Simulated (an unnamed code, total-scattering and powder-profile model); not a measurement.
# A powder scan of SbP

Simulated profile: kinematic lines, pseudo-Voigt shape with a Gaussian part from the instrument and a Lorentzian part 0.9λ/(D cos θ) + 4ε tan θ from the sample; no absorption or asymmetry.

Set-up: neutrons of λ = 2.41 Å; 10° to 120° in steps of 0.05°; instrument width H² = U tan²θ + V tan θ + W with U = 0.0954, V = -0.0812, W = 0.137 deg²; strongest peak 10000 counts, Poisson noise, background 2 % of it at low angle. The phase is pure SbP. A made-up structure: cell and coordinates come from a PBEsol relaxation of a made-up starting structure. Peaks picked from the smoothed scan:

```
 2θ (°)  height  FWHM (°)
 42.006     4.8     0.740
 43.807     2.1     0.716
 50.631   100.0     0.809
 73.047    43.2     0.799
 75.757    46.9     0.991
 87.983     8.9     0.845
 91.566     8.9     1.976
 96.854    27.4     1.167
117.553    17.1     1.398
```

Picked widths are read at half the prominence, so those of peaks with close neighbours or at the end of the range are artefacts.

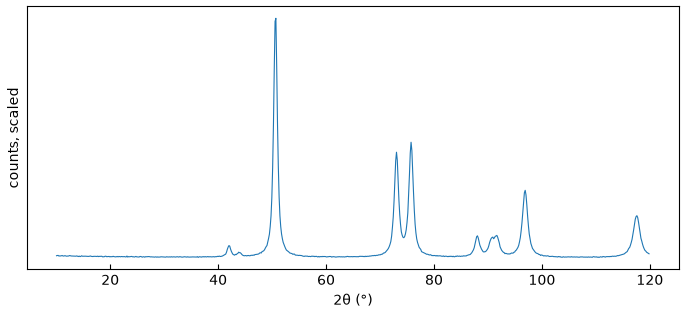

Q: What cell do the peaks give, and how far can it be trusted?

On hexagonal axes (1/d² = 4(h² + hk + k²)/(3a²) + l²/c²) the peaks free of neighbours at other d are 42.006° = 003, 50.631° = 012, 73.047° = 104, 75.757° = 110, 87.983° = 015, 96.854° = 202, 117.553° = 024. Least squares on the picked positions gives a = 3.9249 Å, c = 10.0852 Å, r.m.s. 0.0142° in 2θ. The other picked peaks are weak, overlap or lie at the end of the range, and are left out of the fit.

The simulation used a = 3.9248 Å, c = 10.0823 Å in R3m, with crystallites of 25 nm and microstrain 0.001; 11 lines above 0.2 % of the strongest lie in the range and 9 maxima were picked. The fitted edges miss the true ones by up to 0.0029 Å.

All indices obey -h+k+l=3n, so the lattice is rhombohedrally centred (R). The space group sets no further condition on zones or rows. Absences alone leave R3, R-3, R32, R3m and R-3m; intensities must choose among them.

Cost of the run (unnamed code, cell relaxation, PBEsol, SbP, 2 atoms, k-mesh 8×8×8, cutoff 420 eV): 7.2 s of wall time on 4 threads of Arm Neoverse V1, shared host.

[Logs are printed without paths, hosts, clocks, repeated set-up lines and the standing remarks that a program may print on its own settings, such as how far it seeks lower states.]

[A formula made up here can match a known compound.]
